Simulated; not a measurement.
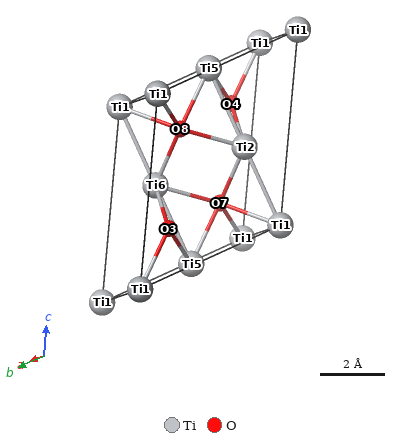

**Figure 1.** The structure (ball-and-stick view of the reduced cell, seen at an oblique angle; atoms are numbered from 1 in the order of the input). An atom can appear more than once, as a periodic image.

# Single-point calculation of TiO (part 1 of 4)

TiO (C2/m, 8 atoms in the cell), computed with DFT PBE+U, scalar-relativistic, plane waves, PAW, Ueff = 3 eV on Ti d.

The structure was built on a prototype by a generator; it need not be a known phase. The run did not end well. It belongs to a series of runs on one base structure; here: coarse mesh, to find the state of the open shells. Figures and captions count atoms from 1; the log counts them from 0 in places.

**The input**
```yaml
crystal:
  lattice:
    - [3.0812444378, -0.0171005794, -0.0295050961]
    - [-1.5962820093, 2.6705012595, 5.4544442519]
    - [-0.0817003364, -0.0471712426, 10.9088877482]
  atoms:
    - { symbol: Ti, position: [0.0, 0.0, 0.0], spin: 2.0 }
    - { symbol: Ti, position: [1.0, 0.0, 0.25], spin: 2.0 }
    - { symbol: O, position: [0.3307714455, 0.6653857227, 0.7930622183] }
    - { symbol: O, position: [0.6692285545, 0.3346142772, 0.2069377817] }
    - { symbol: Ti, position: [0.0, 0.0, 0.5], spin: 2.0 }
    - { symbol: Ti, position: [1.0, 0.0, 0.75], spin: 2.0 }
    - { symbol: O, position: [0.3307714455, 0.6653857227, 0.2930622183] }
    - { symbol: O, position: [0.6692285545, 0.3346142772, 0.7069377817] }
basis:
  ecutwfc: 420
  ecutrho_ratio: 4
kpoints:
  mp_grid: { grid: [5, 5, 3] }
hamiltonian:
  xc: pbe
  hubbard: { sites: [{ species: Ti, l: d, u_eff: 3.0 }] }
scf:
  occupations: { method: gaussian, width: 0.05 }
output:
  forces: true
  stress: true
  eigenvalues: true
  populations: true
  hubbard: { sites: [{ species: Ti, l: d }] }
magnetization:
  spin_polarized: true
```

Run on 2 threads of Arm Neoverse V2, 24 GiB of memory available, shared host.

Launch command:
```bash
dft run input.yaml --threads 2 --pin off --max-ram 2662MiB --backend cpu --events-out ev --progress --plain --runs-dir out
```

**Log**
```
basis.fft_grid_basis auto: the FFT boxes are laid along the combinations [[1, 0, 0], [1, 1, 0], [-1, -2, 1]] of the cell's own vectors, 3.081, 6.219 and 5.371 Å long. The dense box has 24×45×36 points. Along the cell's own vectors, as sized, it would have 24×45×75, 2.08 times as many. basis.fft_grid_basis: typed keeps the cell's own vectors: state it where this run's energies or levels are differenced outside the engine with another run's, or held beside a run that keeps those vectors.
Ti: projections on atomic orbitals take those of the free atom [Ne] 3s2 3p6 3d2 4s2, of charge +0.00 (hamiltonian.pseudopotentials.projection_atoms); the dataset's partial waves leave at most 4.1e-7 of an orbital's norm unspanned inside its sphere
O: projections on atomic orbitals take those of the free atom [He] 2s2 2p4, of charge +0.00 (hamiltonian.pseudopotentials.projection_atoms); the dataset's partial waves leave at most 1.9e-8 of an orbital's norm unspanned inside its sphere
Engine: dft, aarch64-unknown-linux-gnu
Pseudopotentials: kind: paw
Pseudopotential: Ti, paw, valence charge 12, recommended cutoff 420 eV (normal), Ti.paw
Pseudopotential: O, paw, valence charge 6, recommended cutoff 420 eV (normal), O.paw
Functional definition: PBE
  parameter kappa = 0.804
  parameter beta = 0.06672455060314922
  exchange = pbe_x(kappa = kappa, mu = beta*pi^2/3)
  correlation = pbe_c(beta = beta)
Crystal: 8 atoms, lattice volume = 90.257 Å³
Basis set: ecut = 420 eV, 1781 PW (Γ), FFT grids on a1, a1+a2, −a1−2a2+a3, exchange–correlation on 48×90×72 points (8 copies of the dense FFT grid, shifted against one another)
Bands: 48, of which v1, the nominal top of the filled ones, is band 36 counted from 1 (35 counted from 0)
Symmetry: 4 space group operations
Space group: C2/m (ITA 12), of the structure as read, at distance tolerance 4.5e-5 Å
Magnetic group: BNS 12.58 (UNI 65), of the structure as read, at distance tolerance 4.5e-5 Å
k-points: 38 of 75
Non-local potential: Ti, projectors of the file, l = 0: 3, l = 1: 2, l = 2: 3, l = 3: 1
Non-local potential: O, projectors of the file, l = 0: 2, l = 1: 2, l = 2: 1
PAW form: soft (Blöchl's): semilocal exchange-correlation on the pseudo side does not see the compensation charge
PAW one-centre angular grid: Ti, 590 points (default); XC on 64 Gauss nodes
PAW one-centre angular grid: O, 110 points (default); XC on 64 Gauss nodes
Initial density: superposition of atomic densities (chi_scale 0.1, normalization cell, long waves kept (reshape's long-wave potential 0.00 eV rms))
Starting moments: Σ|m| = 8 μB on 4 of 8 sites
Initial wavefunctions: pseudopotential atomic-orbital guess
Functional: x = pbe(κ = 0.804, μ = 0.2195149727645171), c = pbe(β = 0.06672455060314922)
SCF iter   1: F=—  HF=-12264.775928 eV  |F-HF|=—  |Δ(HF+E_count)|=         —  Δρ=7.18e-2 (↑6.10e-2 ↓7.18e-2)  dr2=1.14e1  dr2_m=9.20e-1  M=6.977 μB ∫|m|=7.838 μB  β_m=0.30  ethr=3.10e-3  ⟨swp⟩=5.0  Hψ=13377  notcnv=0
preconditioner: auto → Kerker (q_TF=auto, 2.627 Å⁻¹)  [metal: Δε(μ)=0.018 eV  Ē_g=8.961 eV  σ=0.050 eV  W_gap=0.20  n_scr=32 (ndim 8)  ℏωp=24.7 eV  f_vac=0.000  D(μ)=5.12/eV (n_scr^D=50)]
spin=Collinear: Kerker preconditioning applied to the charge; magnetization (m = ρ↑ − ρ↓) channel mixes plain (no charge-response kernel on spin).
SCF iter   2: F=—  HF=-12264.137337 eV  |F-HF|=—  |Δ(HF+E_count)|=   6.39e-1  Δρ=4.33e-2 (↑3.17e-2 ↓4.33e-2)  dr2=1.88e0  dr2_m=6.98e-1  M=6.977 μB ∫|m|=7.491 μB  β_m=0.30  ethr=3.10e-3  ⟨swp⟩=3.4  Hψ=7228  notcnv=0  defer=294
SCF iter   3: F=—  HF=-12264.693196 eV  |F-HF|=—  |Δ(HF+E_count)|=   5.56e-1  Δρ=2.81e-2 (↑2.65e-2 ↓2.81e-2)  dr2=4.46e-1  dr2_m=4.76e-1  M=6.996 μB ∫|m|=7.347 μB  β_m=0.30  ethr=2.61e-3  ⟨swp⟩=3.2  Hψ=5655  notcnv=0  defer=292
SCF iter   4: F=—  HF=-12265.152623 eV  |F-HF|=—  |Δ(HF+E_count)|=   4.59e-1  Δρ=2.17e-2 (↑2.17e-2 ↓1.76e-2)  dr2=6.41e-2  dr2_m=3.06e-1  M=6.990 μB ∫|m|=7.261 μB  β_m=0.30  ethr=6.19e-4  ⟨swp⟩=3.8  Hψ=6480  notcnv=0  defer=320
SCF iter   5: F=—  HF=-12265.432687 eV  |F-HF|=—  |Δ(HF+E_count)|=   2.80e-1  Δρ=1.58e-2 (↑1.58e-2 ↓1.25e-2)  dr2=2.00e-2  dr2_m=1.60e-1  M=7.053 μB ∫|m|=7.294 μB  β_m=1.00  ethr=8.90e-5  ⟨swp⟩=3.2  Hψ=5921  notcnv=0  defer=318
SCF iter   6: F=—  HF=-12265.671848 eV  |F-HF|=—  |Δ(HF+E_count)|=   2.39e-1  Δρ=5.65e-3 (↑5.65e-3 ↓4.44e-3)  dr2=1.33e-2  dr2_m=1.64e-2  M=7.459 μB ∫|m|=7.673 μB  β_m=1.00  ethr=2.77e-5  ⟨swp⟩=3.1  Hψ=7050  notcnv=0  defer=321
SCF iter   7: F=—  HF=-12265.781107 eV  |F-HF|=—  |Δ(HF+E_count)|=   1.09e-1  Δρ=3.88e-3 (↑3.88e-3 ↓3.22e-3)  dr2=9.88e-3  dr2_m=5.20e-3  M=7.672 μB ∫|m|=7.879 μB  β_m=1.00  ethr=1.85e-5  ⟨swp⟩=2.5  Hψ=7047  notcnv=0  defer=314
SCF iter   8: F=—  HF=-12265.857552 eV  |F-HF|=—  |Δ(HF+E_count)|=   7.64e-2  Δρ=5.56e-3 (↑5.56e-3 ↓4.36e-3)  dr2=2.17e-2  dr2_m=9.07e-3  M=7.939 μB ∫|m|=8.133 μB  β_m=1.00  ethr=1.37e-5  ⟨swp⟩=2.2  Hψ=4965  notcnv=0  defer=305
SCF iter   9: F=—  HF=-12265.928419 eV  |F-HF|=—  |Δ(HF+E_count)|=   7.09e-2  Δρ=6.60e-3 (↑6.60e-3 ↓3.86e-3)  dr2=4.44e-2  dr2_m=2.71e-3  M=7.973 μB ∫|m|=8.191 μB  β_m=1.00  ethr=1.37e-5  ⟨swp⟩=2.2  Hψ=5586  notcnv=0  defer=303
SCF iter  10: F=—  HF=-12265.983392 eV  |F-HF|=—  |Δ(HF+E_count)|=   5.50e-2  Δρ=9.37e-3 (↑9.37e-3 ↓5.71e-3)  dr2=9.21e-2  dr2_m=3.58e-3  M=7.978 μB ∫|m|=8.206 μB  β_m=0.30  ethr=1.37e-5  ⟨swp⟩=2.8  Hψ=6106  notcnv=0  defer=295
Mixer restart at iter 10: flushing history
spin-set hold released at iteration 10 (site moments contracting): the magnetisation degrees of freedom join the quasi-Newton model from the next iteration; the mixer history was flushed
SCF iter  11: F=—  HF=-12266.000645 eV  |F-HF|=—  |Δ(HF+E_count)|=   1.73e-2  Δρ=7.82e-3 (↑7.82e-3 ↓4.22e-3)  dr2=5.48e-2  dr2_m=3.46e-3  M=7.986 μB ∫|m|=8.215 μB  β_m=0.65  ethr=1.37e-5  ⟨swp⟩=2.1  Hψ=6725  notcnv=0  defer=298
SCF iter  12: F=—  HF=-12266.062180 eV  |F-HF|=—  |Δ(HF+E_count)|=   6.15e-2  Δρ=6.21e-3 (↑6.21e-3 ↓9.54e-4)  dr2=4.47e-2  dr2_m=7.49e-3  M=8.000 μB ∫|m|=8.244 μB  β_m=0.62  ethr=1.37e-5  ⟨swp⟩=3.2  Hψ=7219  notcnv=0  defer=298
SCF iter  13: F=—  HF=-12266.077363 eV  |F-HF|=—  |Δ(HF+E_count)|=   1.52e-2  Δρ=2.93e-3 (↑2.93e-3 ↓7.22e-4)  dr2=3.14e-3  dr2_m=2.04e-3  M=8.000 μB ∫|m|=8.253 μB  β_m=0.81  ethr=1.37e-5  ⟨swp⟩=2.4  Hψ=7058  notcnv=0  defer=310
SCF iter  14: F=—  HF=-12266.102069 eV  |F-HF|=—  |Δ(HF+E_count)|=   2.47e-2  Δρ=2.27e-3 (↑2.27e-3 ↓3.44e-4)  dr2=3.59e-3  dr2_m=1.11e-3  M=8.000 μB ∫|m|=8.263 μB  β_m=0.75  ethr=4.36e-6  ⟨swp⟩=2.6  Hψ=7090  notcnv=0  defer=310
SCF iter  15: F=—  HF=-12266.117143 eV  |F-HF|=—  |Δ(HF+E_count)|=   1.51e-2  Δρ=3.04e-3 (↑3.04e-3 ↓2.98e-4)  dr2=1.16e-2  dr2_m=1.80e-3  M=7.999 μB ∫|m|=8.257 μB  β_m=0.95  ethr=4.36e-6  ⟨swp⟩=2.8  Hψ=6986  notcnv=0  defer=308
SCF iter  16: F=—  HF=-12266.125925 eV  |F-HF|=—  |Δ(HF+E_count)|=   8.78e-3  Δρ=2.02e-3 (↑2.02e-3 ↓3.66e-4)  dr2=3.37e-3  dr2_m=7.81e-4  M=8.000 μB ∫|m|=8.253 μB  β_m=0.98  ethr=4.36e-6  ⟨swp⟩=2.2  Hψ=6622  notcnv=0  defer=309
SCF iter  17: F=—  HF=-12266.138676 eV  |F-HF|=—  |Δ(HF+E_count)|=   1.28e-2  Δρ=2.17e-3 (↑2.17e-3 ↓7.20e-4)  dr2=3.86e-3  dr2_m=7.66e-4  M=8.000 μB ∫|m|=8.238 μB  β_m=0.50  ethr=4.36e-6  ⟨swp⟩=2.7  Hψ=6820  notcnv=0  defer=309
SCF iter  18: F=—  HF=-12266.150615 eV  |F-HF|=—  |Δ(HF+E_count)|=   1.19e-2  Δρ=1.96e-3 (↑1.96e-3 ↓1.71e-4)  dr2=1.28e-3  dr2_m=7.76e-4  M=8.000 μB ∫|m|=8.232 μB  β_m=0.99  ethr=4.36e-6  ⟨swp⟩=2.3  Hψ=6590  notcnv=0  defer=304
SCF iter  19: F=—  HF=-12266.161591 eV  |F-HF|=—  |Δ(HF+E_count)|=   1.10e-2  Δρ=2.60e-3 (↑2.60e-3 ↓1.44e-4)  dr2=6.46e-3  dr2_m=1.35e-3  M=8.000 μB ∫|m|=8.227 μB  β_m=0.56  ethr=1.78e-6  ⟨swp⟩=2.3  Hψ=6405  notcnv=0  defer=306
SCF iter  20: F=—  HF=-12266.173932 eV  |F-HF|=—  |Δ(HF+E_count)|=   1.23e-2  Δρ=2.68e-3 (↑2.68e-3 ↓2.17e-4)  dr2=6.89e-3  dr2_m=1.42e-3  M=8.000 μB ∫|m|=8.217 μB  β_m=1.00  ethr=1.78e-6  ⟨swp⟩=2.6  Hψ=6838  notcnv=0  defer=303
SCF iter  21: F=—  HF=-12266.183839 eV  |F-HF|=—  |Δ(HF+E_count)|=   9.91e-3  Δρ=3.13e-3 (↑3.13e-3 ↓2.67e-4)  dr2=4.85e-3  dr2_m=1.92e-3  M=8.000 μB ∫|m|=8.204 μB  β_m=0.31  ethr=1.78e-6  ⟨swp⟩=2.4  Hψ=6703  notcnv=0  defer=303
SCF iter  22: F=—  HF=-12266.173479 eV  |F-HF|=—  |Δ(HF+E_count)|=   1.04e-2  Δρ=3.06e-3 (↑3.06e-3 ↓5.25e-4)  dr2=7.27e-3  dr2_m=1.89e-3  M=8.000 μB ∫|m|=8.215 μB  β_m=1.00  ethr=1.78e-6  ⟨swp⟩=2.2  Hψ=6379  notcnv=0  defer=305
SCF iter  23: F=—  HF=-12266.182046 eV  |F-HF|=—  |Δ(HF+E_count)|=   8.57e-3  Δρ=2.99e-3 (↑2.99e-3 ↓2.09e-4)  dr2=8.80e-3  dr2_m=1.77e-3  M=8.000 μB ∫|m|=8.208 μB  β_m=1.00  ethr=1.78e-6  ⟨swp⟩=2.1  Hψ=6542  notcnv=0  defer=302
SCF iter  24: F=—  HF=-12266.185727 eV  |F-HF|=—  |Δ(HF+E_count)|=   3.68e-3  Δρ=2.97e-3 (↑2.97e-3 ↓2.29e-4)  dr2=6.90e-3  dr2_m=1.74e-3  M=8.000 μB ∫|m|=8.204 μB  β_m=1.00  ethr=1.78e-6  ⟨swp⟩=2.1  Hψ=4845  notcnv=0  defer=295
SCF iter  25: F=—  HF=-12266.188001 eV  |F-HF|=—  |Δ(HF+E_count)|=   2.27e-3  Δρ=2.94e-3 (↑2.94e-3 ↓2.06e-4)  dr2=7.15e-3  dr2_m=1.70e-3  M=8.000 μB ∫|m|=8.202 μB  β_m=0.23  ethr=1.78e-6  ⟨swp⟩=2.1  Hψ=4978  notcnv=0  defer=295
SCF iter  26: F=—  HF=-12266.183801 eV  |F-HF|=—  |Δ(HF+E_count)|=   4.20e-3  Δρ=2.76e-3 (↑2.76e-3 ↓2.86e-4)  dr2=5.47e-3  dr2_m=1.47e-3  M=8.000 μB ∫|m|=8.207 μB  β_m=0.73  ethr=1.78e-6  ⟨swp⟩=2.1  Hψ=4498  notcnv=0  defer=290
SCF iter  27: F=—  HF=-12266.196477 eV  |F-HF|=—  |Δ(HF+E_count)|=   1.27e-2  Δρ=4.76e-3 (↑4.76e-3 ↓2.25e-4)  dr2=3.17e-2  dr2_m=4.64e-3  M=8.000 μB ∫|m|=8.197 μB  β_m=0.37  ethr=1.78e-6  ⟨swp⟩=2.8  Hψ=7007  notcnv=0  defer=285  recentre
SCF iter  28: F=—  HF=-12266.173390 eV  |F-HF|=—  |Δ(HF+E_count)|=   2.31e-2  Δρ=2.22e-3 (↑2.22e-3 ↓2.20e-4)  dr2=2.03e-3  dr2_m=9.95e-4  M=8.000 μB ∫|m|=8.214 μB  β_m=1.00  ethr=1.78e-6  ⟨swp⟩=2.7  Hψ=7277  notcnv=0  defer=284
SCF iter  29: F=—  HF=-12266.163048 eV  |F-HF|=—  |Δ(HF+E_count)|=   1.03e-2  Δρ=2.69e-3 (↑2.69e-3 ↓1.93e-4)  dr2=7.42e-3  dr2_m=1.44e-3  M=8.000 μB ∫|m|=8.224 μB  β_m=0.91  ethr=1.78e-6  ⟨swp⟩=2.3  Hψ=6873  notcnv=0  defer=283
SCF iter  30: F=—  HF=-12266.178839 eV  |F-HF|=—  |Δ(HF+E_count)|=   1.58e-2  Δρ=2.23e-3 (↑2.23e-3 ↓2.73e-4)  dr2=1.90e-3  dr2_m=9.83e-4  M=8.000 μB ∫|m|=8.211 μB  β_m=0.61  ethr=1.78e-6  ⟨swp⟩=2.4  Hψ=6621  notcnv=0  defer=284
SCF iter  31: F=—  HF=-12266.163073 eV  |F-HF|=—  |Δ(HF+E_count)|=   1.58e-2  Δρ=2.75e-3 (↑2.75e-3 ↓1.49e-4)  dr2=8.05e-3  dr2_m=1.56e-3  M=8.000 μB ∫|m|=8.222 μB  β_m=0.33  ethr=1.78e-6  ⟨swp⟩=2.3  Hψ=6669  notcnv=0  defer=279
SCF iter  32: F=—  HF=-12266.177813 eV  |F-HF|=—  |Δ(HF+E_count)|=   1.47e-2  Δρ=2.32e-3 (↑2.32e-3 ↓2.54e-4)  dr2=3.02e-3  dr2_m=1.06e-3  M=8.000 μB ∫|m|=8.211 μB  β_m=1.00  ethr=1.78e-6  ⟨swp⟩=2.4  Hψ=6617  notcnv=0  defer=279
SCF iter  33: F=—  HF=-12266.189706 eV  |F-HF|=—  |Δ(HF+E_count)|=   1.19e-2  Δρ=2.82e-3 (↑2.82e-3 ↓3.50e-4)  dr2=4.08e-3  dr2_m=1.52e-3  M=8.000 μB ∫|m|=8.200 μB  β_m=1.00  ethr=1.78e-6  ⟨swp⟩=2.2  Hψ=6524  notcnv=0  defer=274
SCF iter  34: F=—  HF=-12266.216054 eV  |F-HF|=—  |Δ(HF+E_count)|=   2.63e-2  Δρ=4.70e-3 (↑4.70e-3 ↓2.54e-4)  dr2=7.86e-3  dr2_m=4.41e-3  M=8.000 μB ∫|m|=8.172 μB  β_m=0.23  ethr=1.78e-6  ⟨swp⟩=2.7  Hψ=7031  notcnv=0  defer=272  recentre
SCF iter  35: F=—  HF=-12266.216164 eV  |F-HF|=—  |Δ(HF+E_count)|=   1.10e-4  Δρ=4.62e-3 (↑4.62e-3 ↓1.99e-4)  dr2=8.07e-3  dr2_m=4.30e-3  M=8.000 μB ∫|m|=8.174 μB  β_m=0.51  ethr=1.78e-6  ⟨swp⟩=2.0  Hψ=5501  notcnv=0  defer=273
SCF iter  36: F=—  HF=-12266.250879 eV  |F-HF|=—  |Δ(HF+E_count)|=   3.47e-2  Δρ=7.65e-3 (↑7.65e-3 ↓2.57e-4)  dr2=4.05e-2  dr2_m=1.21e-2  M=8.000 μB ∫|m|=8.152 μB  β_m=0.20  ethr=1.78e-6  ⟨swp⟩=2.5  Hψ=6470  notcnv=0  defer=271  recentre
SCF iter  37: F=—  HF=-12266.233773 eV  |F-HF|=—  |Δ(HF+E_count)|=   1.71e-2  Δρ=7.60e-3 (↑7.60e-3 ↓3.84e-4)  dr2=5.96e-2  dr2_m=1.19e-2  M=8.000 μB ∫|m|=8.160 μB  β_m=0.09  ethr=1.78e-6  ⟨swp⟩=2.8  Hψ=7181  notcnv=0  defer=276
SCF iter  38: F=—  HF=-12266.215464 eV  |F-HF|=—  |Δ(HF+E_count)|=   1.83e-2  Δρ=5.10e-3 (↑5.10e-3 ↓4.25e-4)  dr2=1.65e-2  dr2_m=5.19e-3  M=8.000 μB ∫|m|=8.178 μB  β_m=0.71  ethr=1.78e-6  ⟨swp⟩=2.0  Hψ=6475  notcnv=0  defer=275
SCF iter  39: F=—  HF=-12266.266398 eV  |F-HF|=—  |Δ(HF+E_count)|=   5.09e-2  Δρ=8.92e-3 (↑8.92e-3 ↓2.84e-4)  dr2=7.14e-2  dr2_m=1.66e-2  M=8.000 μB ∫|m|=8.146 μB  β_m=0.75  ethr=1.78e-6  ⟨swp⟩=2.8  Hψ=7102  notcnv=0  defer=273  recentre
SCF iter  40: F=—  HF=-12266.198600 eV  |F-HF|=—  |Δ(HF+E_count)|=   6.78e-2  Δρ=3.71e-3 (↑3.71e-3 ↓2.28e-4)  dr2=1.01e-2  dr2_m=2.91e-3  M=8.000 μB ∫|m|=8.192 μB  β_m=0.88  ethr=1.78e-6  ⟨swp⟩=2.9  Hψ=7487  notcnv=0  defer=273
SCF iter  41: F=—  HF=-12266.173335 eV  |F-HF|=—  |Δ(HF+E_count)|=   2.53e-2  Δρ=3.06e-3 (↑3.06e-3 ↓6.34e-5)  dr2=8.03e-3  dr2_m=1.95e-3  M=8.000 μB ∫|m|=8.217 μB  β_m=0.90  ethr=1.78e-6  ⟨swp⟩=2.5  Hψ=6930  notcnv=0  defer=276
SCF iter  42: F=—  HF=-12266.161921 eV  |F-HF|=—  |Δ(HF+E_count)|=   1.14e-2  Δρ=2.49e-3 (↑2.49e-3 ↓8.91e-5)  dr2=2.37e-3  dr2_m=1.29e-3  M=8.000 μB ∫|m|=8.225 μB  β_m=0.33  ethr=1.78e-6  ⟨swp⟩=2.2  Hψ=6410  notcnv=0  defer=275
SCF iter  43: F=—  HF=-12266.175879 eV  |F-HF|=—  |Δ(HF+E_count)|=   1.40e-2  Δρ=3.21e-3 (↑3.21e-3 ↓1.81e-4)  dr2=9.91e-3  dr2_m=2.14e-3  M=8.000 μB ∫|m|=8.214 μB  β_m=0.60  ethr=1.78e-6  ⟨swp⟩=2.4  Hψ=6533  notcnv=0  defer=275
```

The PBE+U single point behind this (8 atoms in its input) was stopped at its time limit after 2.8 min of wall time on 2 threads of Arm Neoverse V2. The machine was shared, and the program was a development build.
